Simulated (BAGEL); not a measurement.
# CH3Cl3Si (methyltrichlorosilane): HF/6-31G(d) (density fitting with cc-pvqz-jkfit, spherical functions)

What is the energy change on altering one bond length of CH3Cl3Si (methyltrichlorosilane) at HF/6-31G* (density fitting with cc-pvqz-jkfit, spherical functions)? 

The results are computed with BAGEL 1.2.2.

**1. The structure to begin with**

CH3Cl3Si: 8 atoms, total charge 0, spin state singlet. SMILES: `C[Si](Cl)(Cl)Cl`. The coordinates come from a PBE0-D4/def2-TZVP relaxation.

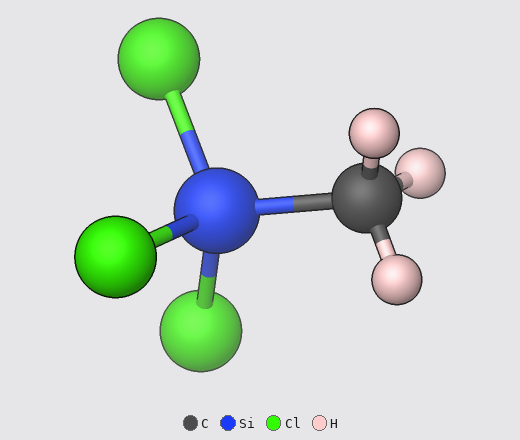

The structure, seen from a chosen angle (carbon dark grey, silicon blue, chlorine green, hydrogen pink).

**2. The energy at HF/6-31G(d) (density fitting with cc-pvqz-jkfit, spherical functions)**

File input.json:

```json
{ "bagel" : [

{
  "title" : "molecule",
  "basis" : "6-31gs.json",
  "df_basis" : "cc-pvqz-jkfit",
  "angstrom" : "true",
  "geometry" : [
    { "atom" : "C", "xyz" : [   -0.728900,   -0.279600,    0.686100 ] },
    { "atom" : "Si", "xyz" : [    0.568900,    0.197900,   -0.528700 ] },
    { "atom" : "Cl", "xyz" : [    2.360400,   -0.640000,   -0.033600 ] },
    { "atom" : "Cl", "xyz" : [    0.065900,   -0.429500,   -2.402200 ] },
    { "atom" : "Cl", "xyz" : [    0.801200,    2.223000,   -0.573800 ] },
    { "atom" : "H", "xyz" : [   -0.844500,   -1.365200,    0.700800 ] },
    { "atom" : "H", "xyz" : [   -0.448300,    0.061100,    1.684800 ] },
    { "atom" : "H", "xyz" : [   -1.682600,    0.175200,    0.410800 ] }
  ]
},
{ "title" : "hf" },
{ "title" : "print", "file" : "orbitals.molden", "orbitals" : "true" }

]}
```

The basis set 6-31G* is read from a file made from the Basis Set Exchange's data (not shown).

Started as:

```console
$ BAGEL_NUM_THREADS=1 BAGEL input.json > input.out
```

The program printed:

```text
* using 1 threads per process

  ===============================================================
  ===============================================================

  *** Geometry ***

  { "atom" : "C", "xyz" : [     -1.377421,     -0.528367,      1.296541 ] },
  { "atom" : "Si", "xyz" : [      1.075065,      0.373977,     -0.999098 ] },
  { "atom" : "Cl", "xyz" : [      4.460510,     -1.209425,     -0.063495 ] },
  { "atom" : "Cl", "xyz" : [      0.124533,     -0.811637,     -4.539500 ] },
  { "atom" : "Cl", "xyz" : [      1.514049,      4.200861,     -1.084325 ] },
  { "atom" : "H", "xyz" : [     -1.595874,     -2.579854,      1.324320 ] },
  { "atom" : "H", "xyz" : [     -0.847164,      0.115462,      3.183811 ] },
  { "atom" : "H", "xyz" : [     -3.179653,      0.331080,      0.776299 ] },

  Number of auxiliary basis functions:      851

  Since a DF basis is specified, we compute 2- and 3-index integrals:
    o Being stored without compression. Storage requirement is 0.058 GB

  Number of basis functions:       92
  Number of electrons      :       74

    * METHOD: MOLECULE                             0.70

  *** RHF ***

  === Nuclear Repulsion ===
   440.2973336455

      * DIIS with orbital gradients will be used.

  === RHF iteration (6-31gs.json) ===
      0      -1707.02920664          0.01051133           0.24
      1      -1707.12401032          0.00489771           0.22
      2      -1707.14291373          0.00092450           0.25
      3      -1707.14388024          0.00019425           0.25
      4      -1707.14392248          0.00004708           0.28
      5      -1707.14392556          0.00001278           0.24
      6      -1707.14392581          0.00000338           0.24
      7      -1707.14392583          0.00000089           0.27
      8      -1707.14392583          0.00000018           0.32
      9      -1707.14392583          0.00000005           0.23
     10      -1707.14392583          0.00000002           0.26
     11      -1707.14392583          0.00000000           0.26
    * SCF iteration converged.

    * Permanent dipole moment:
           (    0.683594,     0.251811,    -0.639771) a.u.

    * METHOD: HF                                   3.45

    * METHOD: PRINT                                0.02

  ===============================================================
```

Wall time 5.1 s (1 thread of Intel Xeon 6975P-C (Granite Rapids), shared host); peak memory 0.24 GiB.

**3. The distorted shape at the same level**

File input.json:

```json
{ "bagel" : [

{
  "title" : "molecule",
  "basis" : "6-31gs.json",
  "df_basis" : "cc-pvqz-jkfit",
  "angstrom" : true,
  "geometry" : [
    { "atom" : "C", "xyz" : [   -0.326503,    0.222316,    2.184889 ] },
    { "atom" : "Si", "xyz" : [    0.971297,    0.699816,    0.970089 ] },
    { "atom" : "Cl", "xyz" : [    2.762797,   -0.138084,    1.465189 ] },
    { "atom" : "Cl", "xyz" : [    0.065900,   -0.429500,   -2.402200 ] },
    { "atom" : "Cl", "xyz" : [    1.203597,    2.724916,    0.924989 ] },
    { "atom" : "H", "xyz" : [   -0.442103,   -0.863284,    2.199589 ] },
    { "atom" : "H", "xyz" : [   -0.045903,    0.563016,    3.183589 ] },
    { "atom" : "H", "xyz" : [   -1.280203,    0.677116,    1.909589 ] }
  ]
},
{
  "title" : "hf"
},
{
  "title" : "print",
  "file" : "orbitals.molden",
  "orbitals" : true
}

]}
```

The basis set 6-31G* is read from a file made from the Basis Set Exchange's data (not shown).

Started as:

```console
$ BAGEL_NUM_THREADS=1 BAGEL input.json > input.out
```

The program printed:

```text
* using 1 threads per process

  ===============================================================
  ===============================================================

  *** Geometry ***

  { "atom" : "C", "xyz" : [     -0.617001,      0.420116,      4.128842 ] },
  { "atom" : "Si", "xyz" : [      1.835485,      1.322461,      1.833203 ] },
  { "atom" : "Cl", "xyz" : [      5.220930,     -0.260941,      2.768806 ] },
  { "atom" : "Cl", "xyz" : [      0.124533,     -0.811637,     -4.539500 ] },
  { "atom" : "Cl", "xyz" : [      2.274469,      5.149345,      1.747976 ] },
  { "atom" : "H", "xyz" : [     -0.835454,     -1.631370,      4.156621 ] },
  { "atom" : "H", "xyz" : [     -0.086744,      1.063946,      6.016111 ] },
  { "atom" : "H", "xyz" : [     -2.419233,      1.279564,      3.608600 ] },

  Number of auxiliary basis functions:      851

  Since a DF basis is specified, we compute 2- and 3-index integrals:
    o Being stored without compression. Storage requirement is 0.058 GB

  Number of basis functions:       92
  Number of electrons      :       74

    * METHOD: MOLECULE                             0.70

  *** RHF ***

  === Nuclear Repulsion ===
   377.6722794062

      * DIIS with orbital gradients will be used.

  === RHF iteration (6-31gs.json) ===
      0      -1706.77958530          0.01154984           0.23
      1      -1706.87467082          0.00900459           0.21
      2      -1706.97179033          0.00142845           0.22
      3      -1706.97499472          0.00046463           0.20
      4      -1706.97533767          0.00009449           0.20
      5      -1706.97535960          0.00002722           0.25
      6      -1706.97536174          0.00001023           0.21
      7      -1706.97536212          0.00000428           0.21
      8      -1706.97536219          0.00000131           0.23
      9      -1706.97536220          0.00000055           0.28
     10      -1706.97536220          0.00000023           0.25
     11      -1706.97536220          0.00000013           0.21
     12      -1706.97536220          0.00000007           0.21
     13      -1706.97536220          0.00000003           0.24
     14      -1706.97536220          0.00000001           0.21
    * SCF iteration converged.

    * Permanent dipole moment:
           (   -0.190295,    -0.837168,    -3.889005) a.u.

    * METHOD: HF                                   3.73

    * METHOD: PRINT                                0.01

  ===============================================================
```

Run time: 5.1 s. Hardware: 1 thread of Intel Xeon 6975P-C (Granite Rapids), shared host; peak memory 0.23 GiB.

**4. What came out**

At HF/6-31G* (density fitting with cc-pvqz-jkfit, spherical functions):

| quantity | value |
| --- | --- |
| first shape: total energy | -1707.14393 Eh |
| first shape: dipole moment | 2.46 D |
| first shape: HOMO energy | -12.59 eV |
| first shape: LUMO energy | 4.25 eV |
| first shape: HOMO–LUMO gap | 16.84 eV |
| distorted shape: total energy | -1706.97536 Eh |
| distorted shape: dipole moment | 10.12 D |
| distorted shape: HOMO energy | -9.30 eV |
| distorted shape: LUMO energy | -2.26 eV |
| distorted shape: HOMO–LUMO gap | 7.04 eV |
| energy change with the Si2–Cl4 bond stretched from 2.039 to 3.670 Å | 4.587 eV |

What this shows: One bond (distorted shape) is far stretched, which a spin-restricted single reference describes badly; a broken-symmetry solution may lie lower. With the Si2–Cl4 bond stretched from 2.039 to 3.670 Å the energy rises by 4.59 eV (106 kcal/mol). The first shape isn't relaxed at this level, so the change isn't measured from a minimum. A restricted reference can't describe the breaking bond well at this length.
